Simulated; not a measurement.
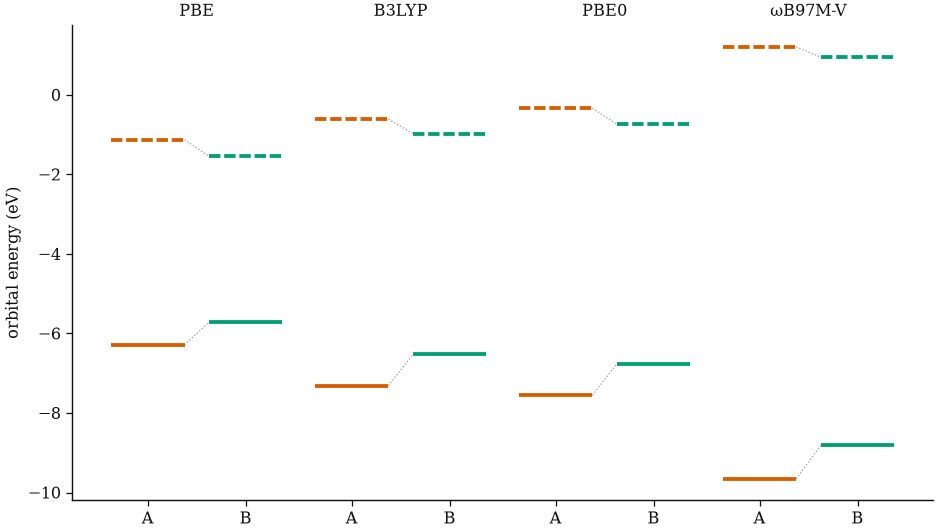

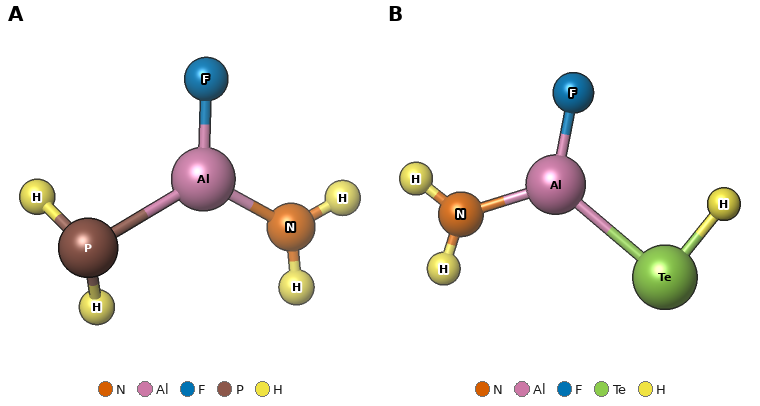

One change: A, AlPNH₄F (SMILES [NH2][Al]([F])[PH2]), becomes B, AlNH₃TeF (SMILES [NH2][Al]([F])[TeH]). PH₂ on Al is replaced by TeH. HOMO (solid) and LUMO (dashed) computed in def2-TZVPP at PBE0-D4/def2-TZVP geometries, both minima by their frequencies, gas phase. Empty levels above zero depend strongly on the basis.

Question: What does the change do to HOMO and LUMO?

Answer: PBE: the HOMO rises by 0.57 eV, the LUMO falls by 0.42 eV, and the separation goes from 5.16 to 4.17 eV. B3LYP: the HOMO rises by 0.78 eV, the LUMO falls by 0.36 eV, and the separation goes from 6.70 to 5.55 eV. PBE0: the HOMO rises by 0.79 eV, the LUMO falls by 0.40 eV, and the separation goes from 7.22 to 6.03 eV. ωB97M-V: the HOMO rises by 0.84 eV, the LUMO falls by 0.26 eV, and the separation goes from 10.86 to 9.76 eV.

Question: Do the functionals agree on the effect?

Answer: They agree on the direction for both levels; the HOMO shift lies between 0.57 and 0.84 eV and the LUMO shift between −0.42 and −0.26 eV, while the separations themselves differ by up to 5.7 eV between functionals.

Known limits of this run: core potentials past krypton; spin-orbit coupling is left out, and with Te it can shift these values.
